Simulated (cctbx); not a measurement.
# What bonding does to the structure factors of PtTe

PtTe (space group P6₃/mmc, No. 194), with a = 3.732 Å and c = 7.252 Å. Static structure factors of the conventional cell, from a density by PBE in GPAW (a 450 eV cutoff and 7 × 7 × 3 k-points), are set against those of free spherical atoms at the same places. The geometry is the one relaxed with PBE.

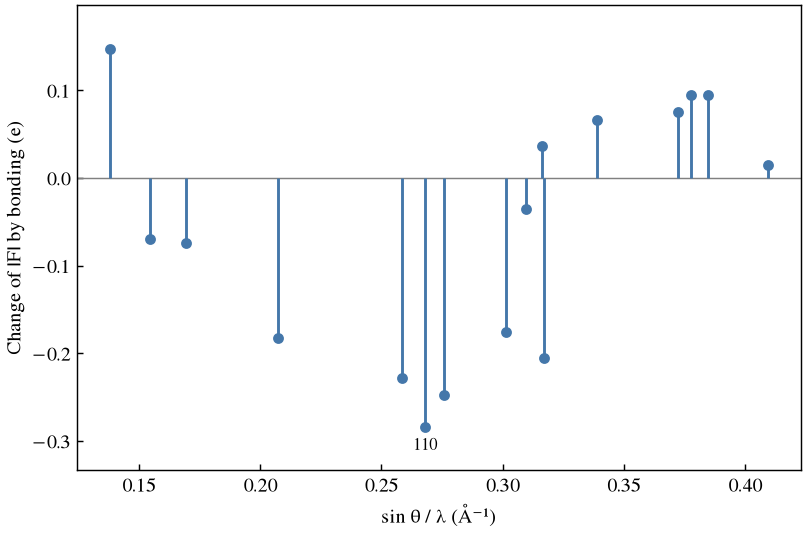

Among the reflections shown the largest change is on 110: |F| goes from 197.30 to 197.02 e, a change of −0.1 %.

| reflection | d (Å) | free atoms (e) | crystal (e) | change (e) |
| --- | --- | --- | --- | --- |
| 002 | 3.626 | 51.10 | 51.25 | 0.147 |
| 100 | 3.232 | 19.22 | 19.15 | −0.070 |
| 101 | 2.952 | 119.04 | 118.96 | −0.074 |
| 102 | 2.413 | 148.07 | 147.89 | −0.183 |
| 103 | 1.936 | 106.76 | 106.53 | −0.228 |
| 110 | 1.866 | 197.30 | 197.02 | −0.284 |
| 004 | 1.813 | 195.28 | 195.04 | −0.248 |
| 112 | 1.659 | 44.85 | 44.67 | −0.176 |

Whether PtTe takes this structure at room conditions isn't tested here.

Unless a measurement is named, the values are calculated.

Measured cost of this study's runs, whether or not they are used above (TePt), on shared hosts:

| program | run | level | atoms | k-mesh | cutoff | hardware | wall time |
| --- | --- | --- | --- | --- | --- | --- | --- |
| GPAW | SCF and density | PBE | 4 | 7×7×3 | 450 eV | 4 MPI ranks of Arm Neoverse N1 | 17 s |
| cctbx | structure factors | – | – | – | – | 1 thread of Arm Neoverse N1 | 0.52 s |

Each time is that of one step. Some steps read the files of earlier runs, which need not all be listed here.
